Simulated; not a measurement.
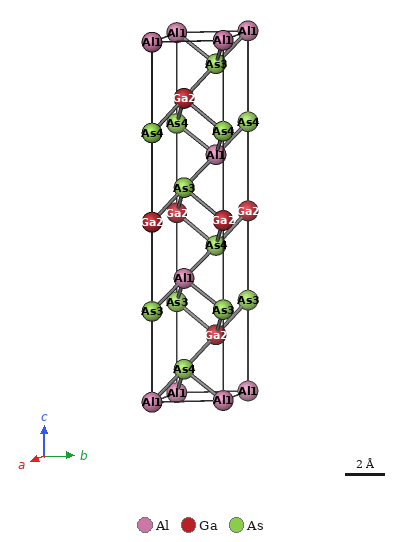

The input geometry (ball-and-stick view of the cell 3 times as large as that of the calculation, set on its symmetry axes, seen slightly off an axis; atoms are numbered from 1 in the order of the input). An atom can appear more than once, as a periodic image.

# Run report: AlGaAs2, single-point calculation

System: AlGaAs2 (R-3m, 4 atoms in the cell).
Method: DFT, r2SCAN, plane waves, PAW.

The structure was built on a prototype by a generator; it need not be a known phase. The run did not end well. The geometry comes from this level: r2SCAN. It belongs to a series of runs on one base structure; here: scf.eigensolver.kind = dense. Figures and captions count atoms from 1; the log counts them from 0 in places.

**The input**
```yaml
crystal:
  lattice:
    - [1.8584258963, 1.0729626915, 6.2356433369]
    - [-1.8584258963, 1.0729626915, 6.2356433369]
    - [0.0, -2.145925383, 6.2356433369]
  atoms:
    - { symbol: Al, position: [1.0, 0.0, 0.0] }
    - { symbol: Ga, position: [0.5, 0.5, 0.5] }
    - { symbol: As, position: [0.2522549748, 0.2522549748, 0.2522549748] }
    - { symbol: As, position: [0.7477450252, 0.7477450252, 0.7477450252] }
kpoints:
  mp_grid: { grid: [6, 6, 6] }
hamiltonian:
  xc: r2scan
scf:
  occupations: { method: fermi_dirac, width: 0.02 }
  n_extra_bands: 5
  eigensolver: { kind: dense }
output:
  forces: true
  stress: true
  eigenvalues: true
```

Run on 4 threads of Arm Neoverse N1, 112 GiB of memory available, shared host.

Run as:
```bash
dft run input.yaml --threads 4 --pin off --max-ram 3686MiB --backend cpu --events-out ev --progress --plain --runs-dir out
```

**Output**
```
basis.fft_grid_basis auto: the FFT boxes are laid along the combinations [[1, 0, -1], [0, 1, -1], [0, 0, 1]] of the cell's own vectors, 3.717, 3.717 and 6.595 Å long. The dense box has 30×30×50 points. Along the cell's own vectors, as sized, it would have 50×50×50, 2.78 times as many. Of the 12 symmetry operations that the crystal satisfies within crystal.symmetry.tolerance (time reversal apart; of a slab, those that keep its plane) the dense box along the cell's own vectors carries 12, and the one as laid loses 8 of those. basis.fft_grid_basis: typed keeps the cell's own vectors: state it where this run's energies or levels are differenced outside the engine with another run's, or held beside a run that keeps those vectors.
scf.n_extra_bands = 5 over 23 filled bands (N_el = 46.0): the run solves 28 bands
Engine: dft, aarch64-unknown-linux-gnu
Pseudopotentials: kind: paw
Pseudopotential: Al, paw, valence charge 3, recommended cutoff 500 eV (meta_gga), Al.paw
Pseudopotential: Ga, paw, valence charge 13, recommended cutoff 500 eV (meta_gga), Ga.paw
Pseudopotential: As, paw, valence charge 15, recommended cutoff 500 eV (meta_gga), As.paw
Functional definition: r2SCAN
  parameter k0 = 0.174
  parameter k1 = 0.065
  parameter a1 = 4.9479
  exchange = r2scan_x(k0 = k0, k1 = k1, a1 = a1)
  correlation = r2scan_c
Crystal: 4 atoms, lattice volume = 74.604 Å³
Basis set: ecut = 500 eV, 1895 PW (Γ), FFT grids on a1−a3, a2−a3, a3, exchange–correlation on 120×120×200 points (64 copies of the dense FFT grid, shifted against one another)
Bands: 28, of which v1, the nominal top of the filled ones, is band 23 counted from 1 (22 counted from 0)
Symmetry: 12 space group operations
Space group: R-3m (ITA 166), of the structure as read, at distance tolerance 4.2e-5 Å
k-points: 32 of 216
Non-local potential: Al, projectors of the file, l = 0: 2, l = 1: 2, l = 2: 1
Non-local potential: Ga, projectors of the file, l = 0: 2, l = 1: 2, l = 2: 3, l = 3: 1
Non-local potential: As, projectors of the file, l = 0: 2, l = 1: 2, l = 2: 3, l = 3: 1
PAW form: soft (Blöchl's): semilocal exchange-correlation on the pseudo side does not see the compensation charge
PAW frozen core: Al, regenerated for the run's functional (the file was generated under x = pbe(κ = 0.804, μ = 0.2195149727645171), c = pbe(β = 0.06672455060314922))
PAW frozen core: Ga, regenerated for the run's functional (the file was generated under x = pbe(κ = 0.804, μ = 0.2195149727645171), c = pbe(β = 0.06672455060314922))
PAW frozen core: As, regenerated for the run's functional (the file was generated under x = pbe(κ = 0.804, μ = 0.2195149727645171), c = pbe(β = 0.06672455060314922))
PAW one-centre angular grid: Al, 302 points (default); XC on 160 Gauss nodes
PAW one-centre angular grid: Ga, 590 points (default); XC on 160 Gauss nodes
PAW one-centre angular grid: As, 590 points (default); XC on 160 Gauss nodes
Initial density: superposition of atomic densities (neutral atoms: chi_scale 0, normalization atom), corrected by the library's trained network
Initial wavefunctions: pseudopotential atomic-orbital guess
Eigensolver: Dense (32 Hₖ)
Functional: x = r2scan, c = r2scan; τ floored in thin density (d = 2e-4 eV/Å³)
```

**Outcome**

```csv
quantity,value
outcome,stopped at the time limit
space group (tolerance 0.01 Å),R-3m (166)
wall time,66 s (CPU time 4.4 min)
peak memory,3.2 GiB
```

**Diagnosis**

Settings chosen away from the usual ones: scf.eigensolver.kind = dense. The run was cut off by its time limit, so the output is incomplete.
